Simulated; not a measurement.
```yaml
crystal:
  periodic: [false, false, false]
  atoms:
    - {symbol: C, position_ang: [0.383712, -0.184865, 0.526102]}
    - {symbol: N, position_ang: [0.267394, 0.655190, -0.348238]}
    - {symbol: H, position_ang: [-0.186675, -1.102728, 0.786950]}
    - {symbol: H, position_ang: [-0.517765, 0.635282, -0.962681]}
basis:
  gaussian: {orbitals: def2-TZVPP}
magnetization: {spin_polarized: true, initial_magnetization: 1}
hamiltonian: {xc: pbe, dispersion: d4}
output: {forces: true}
```

Geometry: atoms displaced at random (about 0.02 Å) from a stationary point of PBE0-D4.

What structure does this define?

Formula CH₂N. Its SMILES string is `[H]/[C]=N\[H]`. It is an open-shell species. All atoms lie on one plane. Coordination: 1 C bent; 1 N bent.

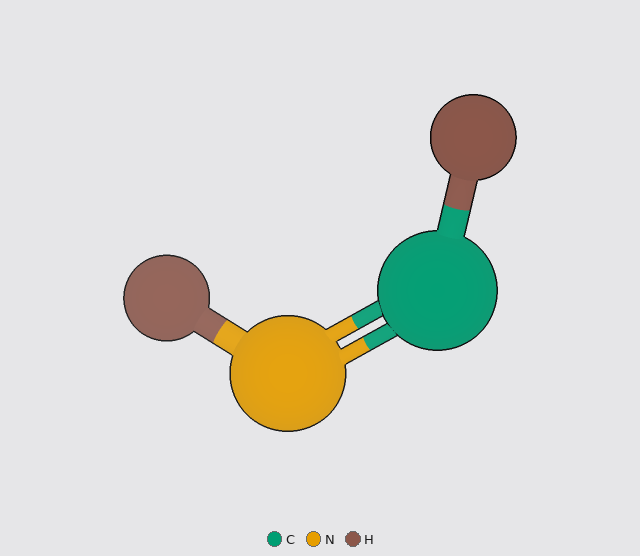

Simulated data, not a measurement (program: the program).

The PBE-D4/def2-TZVPP run behind this (4 atoms in its input) took 0.7 s of wall time on 2 threads (processor not recorded). The program was a development build.
